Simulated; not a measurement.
**Run report: GaH3, geometry relaxation**

- system: GaH3
- method: RKS B3LYP/def2-SVP

The input holds or restrains some coordinates. It belongs to a series of runs on one base structure; here: pulled along the bonds that form and break, towards end B. Figures and captions count atoms from 1; the log counts them from 0 in places.

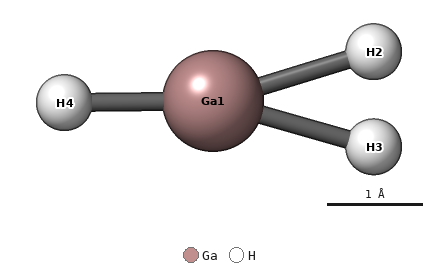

Figure 1. The structure as given in the input (ball-and-stick view, seen at a tilt; atoms are numbered from 1 in the order of the input). Sticks mark near contacts. Bond lengths as drawn: Ga–H 1.57 to 1.77 Å.

**Results in brief**

| quantity | value |
| --- | --- |
| outcome | converged under the restraints of the input |
| total energy | −52419.5678 eV |
| mean-field energy | −52419.5678 eV |
| largest force (length of the vector) at the end, held atoms and coordinates included | 1.762 eV/Å |
| hardware | 1 thread of Arm Neoverse V1, 24 GiB of memory available, shared host |
| wall time | 8.7 s |
| peak memory | 0.09 GiB |

**The input**
```yaml
crystal:
  periodic: [false, false, false]
  atoms:
    - { symbol: Ga, position_ang: [0.0, 0.0, 0.0] }
    - { symbol: H, position_ang: [1.2166, 0.0, 1.2856] }
    - { symbol: H, position_ang: [1.7216, 0.0, 0.4109] }
    - { symbol: H, position_ang: [-1.3596, 0.0, -0.785] }
basis:
  gaussian: { orbitals: def2-SVP }
hamiltonian:
  xc: b3lyp
relax:
  f_tol: 0.15
  max_steps: 25
  restrain:
    - { distance: [1, 2], at: 0.66, k: 30.0 }
    - { distance: [0, 1], at: 2.77, k: 30.0 }
    - { distance: [0, 2], at: 2.77, k: 30.0 }
output:
  orbitals: {}
```

Launch command:
```bash
dft run input.yaml --threads 1 --pin off --max-ram 2048MiB --backend cpu --events-out ev --progress --plain --runs-dir out
```

**What the program printed**
```
The last accepted step is kept in [file] (removed where the run ends without a failure and the disk answers)
Engine: dft, aarch64-unknown-linux-gnu
Functional definition: B3LYP
  parameter a0 = 0.2
  parameter ax = 0.72
  parameter ac = 0.81
  exchange = (1 - a0 - ax)*slater_x + ax*b88_x + a0*exact_x
  correlation = (1 - ac)*vwn_rpa_c + ac*lyp_c
508 factors; integrals over basis functions are off by at most 3.1e-4 eV
mean field evaluation 1: about -52415.2995 eV, gradient 2.4e1 eV
mean field evaluation 2: about -52414.4429 eV, gradient 3.2e1 eV
mean field evaluation 4: about -52416.3817 eV, gradient 2.9e-1 eV
mean field evaluation 8: about -52416.3822 eV, gradient 2.3e-3 eV
mean field -52416.38223922 eV, -1926.2665181915 hartree, gradient 4.5e-5 eV, S^2 0.000000; 0 other end points of the search recorded, 0 dependent functions left out
the calculation of the forces begins
reference -52416.38243786 eV, -1926.2665254913 hartree; 17, 17 occupied and 30, 30 virtual orbitals, 508 factors
relax step   1: F+E_penalty+E_count = -52416.38223922 eV  Δ(F+E_penalty+E_count) = +0.000e0 eV  max|allowed force component| = 2.951e0 eV/Å  E_restraint = 31.83908563 eV  max|allowed force component, restraints' pulls added| = 4.783e1 eV/Å  Δτ_max = 0.0000 Å  (25 SCF iters, accepted)
  distance H 1 - H 2 = 1.0100 Å
  distance Ga 0 - H 1 = 1.7700 Å
  distance Ga 0 - H 2 = 1.7700 Å
these checks for a lower state are left out or cut short: starts, cluster_reference, orbital_swaps, neighbouring_geometries, increment
508 factors; integrals over basis functions are off by at most 3.5e-4 eV
mean field evaluation 16: about -52415.1172 eV, gradient 4.4e-1 eV
mean field -52415.12107401 eV, -1926.2201712247 hartree, gradient 2.1e-5 eV, S^2 0.000000; 0 other end points of the search recorded, 0 dependent functions left out
the calculation of the forces begins
reference -52415.12126817 eV, -1926.2201783601 hartree; 17, 17 occupied and 30, 30 virtual orbitals, 508 factors
relax step   2: F+E_penalty+E_count = -52415.12107401 eV  Δ(F+E_penalty+E_count) = +1.261e0 eV  max|allowed force component| = 5.634e0 eV/Å  E_restraint = 16.91202349 eV  max|allowed force component, restraints' pulls added| = 3.035e1 eV/Å  Δτ_max = 0.1952 Å  (36 SCF iters, accepted)
  distance H 1 - H 2 = 0.9903 Å
  distance Ga 0 - H 1 = 2.0565 Å
  distance Ga 0 - H 2 = 2.0564 Å
these checks for a lower state are left out or cut short: starts, cluster_reference, orbital_swaps, neighbouring_geometries, increment
508 factors; integrals over basis functions are off by at most 6.0e-4 eV
mean field evaluation 32: about -52416.9489 eV, gradient 7.4e-5 eV
mean field -52416.94889899 eV, -1926.2873425538 hartree, gradient 2.2e-5 eV, S^2 0.000000; 0 other end points of the search recorded, 0 dependent functions left out
the calculation of the forces begins
reference -52416.94910217 eV, -1926.2873500206 hartree; 17, 17 occupied and 30, 30 virtual orbitals, 508 factors
relax step   3: F+E_penalty+E_count = -52416.94889899 eV  Δ(F+E_penalty+E_count) = -1.828e0 eV  max|allowed force component| = 9.089e0 eV/Å  E_restraint = 5.62476645 eV  max|allowed force component, restraints' pulls added| = 1.536e1 eV/Å  Δτ_max = 0.1949 Å  (45 SCF iters, accepted)
  distance H 1 - H 2 = 0.8749 Å
  distance Ga 0 - H 1 = 2.3646 Å
  distance Ga 0 - H 2 = 2.3645 Å
these checks for a lower state are left out or cut short: starts, cluster_reference, orbital_swaps, neighbouring_geometries, increment
508 factors; integrals over basis functions are off by at most 5.5e-4 eV
mean field -52417.87679117 eV, -1926.3214419625 hartree, gradient 7.8e-6 eV, S^2 0.000000; 0 other end points of the search recorded, 0 dependent functions left out
the calculation of the forces begins
reference -52417.87698985 eV, -1926.3214492639 hartree; 17, 17 occupied and 30, 30 virtual orbitals, 508 factors
relax step   4: F+E_penalty+E_count = -52417.87679117 eV  Δ(F+E_penalty+E_count) = -9.279e-1 eV  max|allowed force component| = 7.867e0 eV/Å  E_restraint = 0.42222486 eV  max|allowed force component, restraints' pulls added| = 7.867e0 eV/Å  Δτ_max = 0.1909 Å  (26 SCF iters, accepted)
  distance H 1 - H 2 = 0.6658 Å
  distance Ga 0 - H 1 = 2.6514 Å
  distance Ga 0 - H 2 = 2.6514 Å
these checks for a lower state are left out or cut short: starts, cluster_reference, orbital_swaps, neighbouring_geometries, increment
508 factors; integrals over basis functions are off by at most 3.1e-4 eV
mean field -52419.17022320 eV, -1926.3689747128 hartree, gradient 1.5e-5 eV, S^2 0.000000; 0 other end points of the search recorded, 0 dependent functions left out
the calculation of the forces begins
reference -52419.17042352 eV, -1926.3689820744 hartree; 17, 17 occupied and 30, 30 virtual orbitals, 508 factors
relax step   5: F+E_penalty+E_count = -52419.17022320 eV  Δ(F+E_penalty+E_count) = -1.293e0 eV  max|allowed force component| = 2.993e0 eV/Å  E_restraint = 0.02457075 eV  max|allowed force component, restraints' pulls added| = 3.066e0 eV/Å  Δτ_max = 0.2000 Å  (24 SCF iters, accepted)
  distance H 1 - H 2 = 0.6931 Å
  distance Ga 0 - H 1 = 2.7864 Å
  distance Ga 0 - H 2 = 2.7864 Å
these checks for a lower state are left out or cut short: starts, cluster_reference, orbital_swaps, neighbouring_geometries, increment
508 factors; integrals over basis functions are off by at most 3.8e-4 eV
mean field -52419.51702996 eV, -1926.3817196264 hartree, gradient 8.1e-5 eV, S^2 0.000000; 0 other end points of the search recorded, 0 dependent functions left out
the calculation of the forces begins
reference -52419.51723052 eV, -1926.3817269968 hartree; 17, 17 occupied and 30, 30 virtual orbitals, 508 factors
relax step   6: F+E_penalty+E_count = -52419.51702996 eV  Δ(F+E_penalty+E_count) = -3.468e-1 eV  max|allowed force component| = 1.940e0 eV/Å  E_restraint = 0.05627463 eV  max|allowed force component, restraints' pulls added| = 1.621e0 eV/Å  Δτ_max = 0.1114 Å  (23 SCF iters, accepted)
  distance H 1 - H 2 = 0.7073 Å
  distance Ga 0 - H 1 = 2.7975 Å
  distance Ga 0 - H 2 = 2.7975 Å
these checks for a lower state are left out or cut short: starts, cluster_reference, orbital_swaps, neighbouring_geometries, increment
508 factors; integrals over basis functions are off by at most 4.0e-4 eV
mean field -52419.55874320 eV, -1926.3832525597 hartree, gradient 5.5e-5 eV, S^2 0.000000; 0 other end points of the search recorded, 0 dependent functions left out
the calculation of the forces begins
reference -52419.55894377 eV, -1926.3832599303 hartree; 17, 17 occupied and 30, 30 virtual orbitals, 508 factors
relax step   7: F+E_penalty+E_count = -52419.55874320 eV  Δ(F+E_penalty+E_count) = -4.171e-2 eV  max|allowed force component| = 1.720e0 eV/Å  E_restraint = 0.04905266 eV  max|allowed force component, restraints' pulls added| = 4.500e-1 eV/Å  Δτ_max = 0.0373 Å  (23 SCF iters, accepted)
  distance H 1 - H 2 = 0.7126 Å
  distance Ga 0 - H 1 = 2.7858 Å
  distance Ga 0 - H 2 = 2.7858 Å
these checks for a lower state are left out or cut short: starts, cluster_reference, orbital_swaps, neighbouring_geometries, increment
508 factors; integrals over basis functions are off by at most 4.1e-4 eV
mean field evaluation 64: about -52419.5676 eV, gradient 2.6e-2 eV
mean field -52419.56757370 eV, -1926.3835770743 hartree, gradient 5.4e-5 eV, S^2 0.000000; 0 other end points of the search recorded, 0 dependent functions left out
the calculation of the forces begins
reference -52419.56777438 eV, -1926.3835844493 hartree; 17, 17 occupied and 30, 30 virtual orbitals, 508 factors
relax step   8: F+E_penalty+E_count = -52419.56757370 eV  Δ(F+E_penalty+E_count) = -8.830e-3 eV  max|allowed force component| = 1.688e0 eV/Å  E_restraint = 0.04877234 eV  max|allowed force component, restraints' pulls added| = 4.824e-2 eV/Å  Δτ_max = 0.0311 Å  (23 SCF iters, accepted)
  distance H 1 - H 2 = 0.7134 Å
  distance Ga 0 - H 1 = 2.7841 Å
  distance Ga 0 - H 2 = 2.7840 Å
```

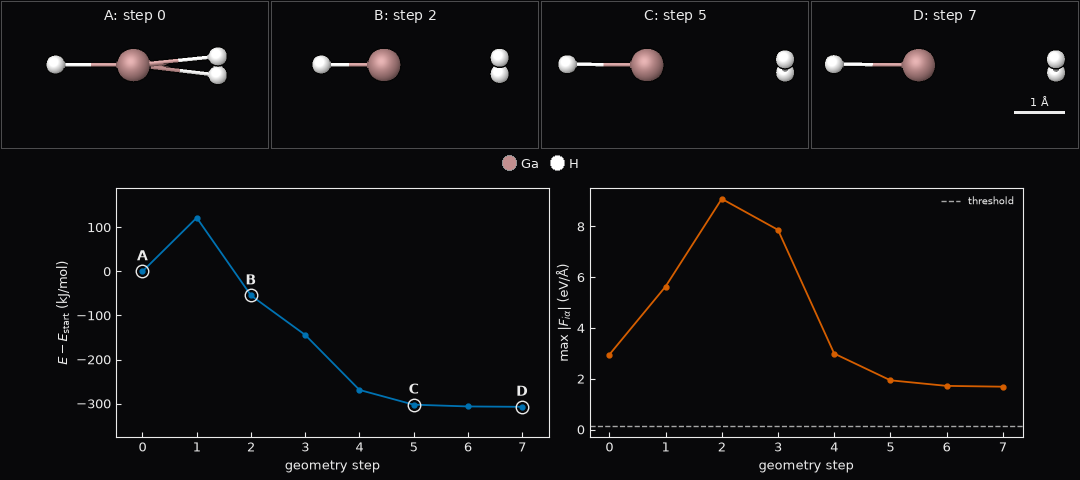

Figure 2. Frames of the restrained relaxation (ball-and-stick view, seen at an oblique angle) above the curves, on which the letters mark them (the first geometry is step 0 here and step 1 in the log).

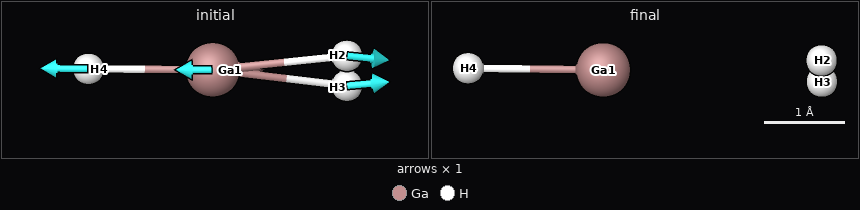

Figure 3. Before (left) and after (right) the restrained relaxation, at one scale (ball-and-stick view, seen at an oblique angle). The teal arrows give the displacements, at true length. The energy falls by 307.3 kJ/mol in 7 geometry steps. The largest force component goes from 3 to 1.7 eV/Å. The largest move after the best rigid fit is that of H4, 0.64 Å. By element the largest moves are H 0.64 Å, Ga 0.50 Å. Among the contacts that change: Ga1–H2 1.770 → 2.784 Å, H2–H3 1.010 → 0.713 Å, Ga1–H4 1.570 → 1.708 Å. New bonds form: H2–H3 (1.01 → 0.71 Å). Bonds break: Ga1–H2 (1.77 → 2.78 Å), Ga1–H3 (1.77 → 2.78 Å). (Atoms are counted from 1 in the order of the input.)

```
508 factors; integrals over basis functions are off by at most 4.1e-4 eV
mean field -52419.56757370 eV, -1926.3835770743 hartree, gradient 5.4e-5 eV, S^2 0.000000; 1 other end points of the search recorded, 0 dependent functions left out
the calculation of the forces begins
reference -52419.56777438 eV, -1926.3835844493 hartree; 17, 17 occupied and 30, 30 virtual orbitals, 508 factors
Total energy: -52419.56777438 eV, -1926.3835844493 hartree
Atom 0 at    -0.425726    -0.000815    -0.258226 Å, force    -0.695812    -0.000707    -0.413892 eV/Å
Atom 1 at     1.779430     0.000143     1.441376 Å, force    -0.503722     0.000235     1.688266 eV/Å
Atom 2 at     2.138877     0.000138     0.825109 Å, force     1.216365     0.000207    -1.269169 eV/Å
Atom 3 at    -1.913981     0.000535    -1.096759 Å, force    -0.016831     0.000265    -0.005205 eV/Å
Dipole moment:     0.205478     0.000011     0.118490 e Å
```

**Trajectory as extended XYZ (Å, eV, eV/Å), 8 frames, from step=1 to step=8**
```
4
Properties=species:S:1:pos:R:3:forces:R:3 step=1 energy=-52416.38224
Ga    0.0000    0.0000    0.0000    1.9771   0.0000   1.1411
H     1.2166    0.0000    1.2856   -2.6177   0.0000   1.3686
H     1.7216    0.0000    0.4109   -0.1237   0.0000  -2.9513
H    -1.3596    0.0000   -0.7850    0.7643   0.0000   0.4415
4
Properties=species:S:1:pos:R:3:forces:R:3 step=2 energy=-52415.12107
Ga   -0.1691    0.0000   -0.0976    5.6343   0.0000   3.2504
H     1.3118    0.0000    1.3292   -2.0405   0.0000  -0.2388
H     1.8070    0.0000    0.4716   -1.2288   0.0000  -1.6475
H    -1.3712    0.0000   -0.7917   -2.3650   0.0000  -1.3641
4
Properties=species:S:1:pos:R:3:forces:R:3 step=3 energy=-52416.94890
Ga   -0.3378    0.0000   -0.1951    6.6760   0.0000   3.8532
H     1.4558    0.0000    1.3457    2.9116   0.0000  -2.2556
H     1.8932    0.0000    0.5880   -0.4980   0.0000   3.6495
H    -1.4325    0.0000   -0.8271   -9.0895   0.0000  -5.2470
4
Properties=species:S:1:pos:R:3:forces:R:3 step=4 energy=-52417.87679
Ga   -0.4652    0.0000   -0.2687    6.7510   0.0000   3.8969
H     1.6463    0.0000    1.3350   -1.5530   0.0000   3.9789
H     1.9792    0.0000    0.7584    2.6694   0.0000  -3.3342
H    -1.5817    0.0000   -0.9132   -7.8675   0.0000  -4.5416
4
Properties=species:S:1:pos:R:3:forces:R:3 step=5 energy=-52419.17022
Ga   -0.4850    0.0000   -0.2802    2.2194   0.0000   1.2807
H     1.7360    0.0000    1.4025   -0.9693   0.0000   2.5723
H     2.0826    0.0000    0.8023    1.7433   0.0000  -2.1253
H    -1.7549    0.0000   -1.0132   -2.9934   0.0000  -1.7277
4
Properties=species:S:1:pos:R:3:forces:R:3 step=6 energy=-52419.51703
Ga   -0.4563   -0.0005   -0.2693    0.2066  -0.0010   0.1070
H     1.7665    0.0001    1.4293   -0.6443   0.0001   1.9399
H     2.1215    0.0001    0.8175    1.3619   0.0001  -1.5219
H    -1.8530    0.0003   -1.0659   -0.9243   0.0008  -0.5249
4
Properties=species:S:1:pos:R:3:forces:R:3 step=7 energy=-52419.55874
Ga   -0.4381   -0.0005   -0.2599   -0.3634  -0.0007  -0.2197
H     1.7722    0.0001    1.4358   -0.5135   0.0001   1.7205
H     2.1301    0.0001    0.8195    1.2366   0.0001  -1.2986
H    -1.8856    0.0003   -1.0839   -0.3597   0.0004  -0.2022
4
Properties=species:S:1:pos:R:3:forces:R:3 step=8 energy=-52419.56757
Ga   -0.4257   -0.0008   -0.2582   -0.6958  -0.0007  -0.4139
H     1.7794    0.0001    1.4414   -0.5037   0.0002   1.6883
H     2.1389    0.0001    0.8251    1.2164   0.0002  -1.2692
H    -1.9140    0.0005   -1.0968   -0.0168   0.0003  -0.0052
```

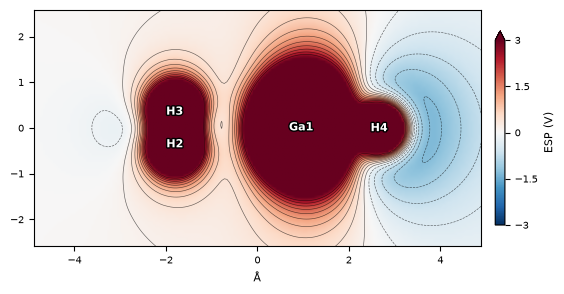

Figure 4. Molecular electrostatic potential on the molecular plane. The section cuts through Ga and H sites.

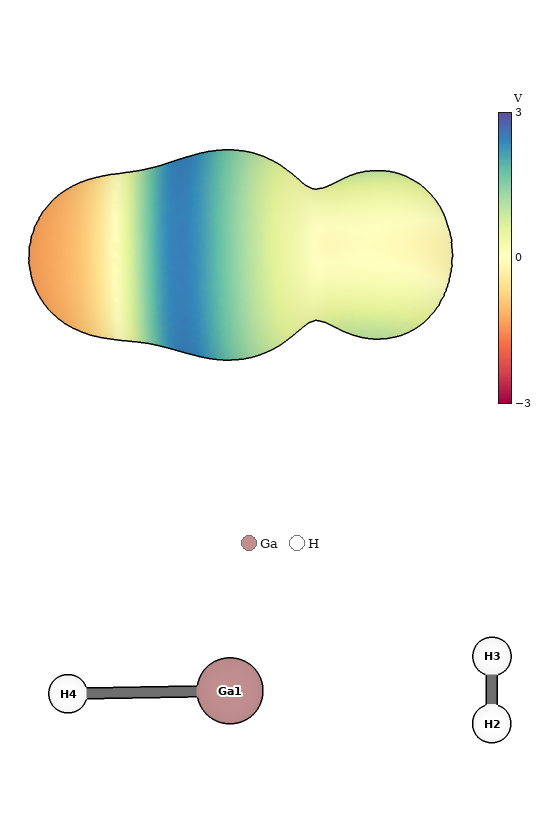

Figure 5. The electrostatic potential painted on the density surface at 0.004 e/bohr³, seen face on; red is negative and blue positive. The bare structure is drawn below in the same view. A positive charge is drawn to the negative regions and a negative charge to the positive ones.
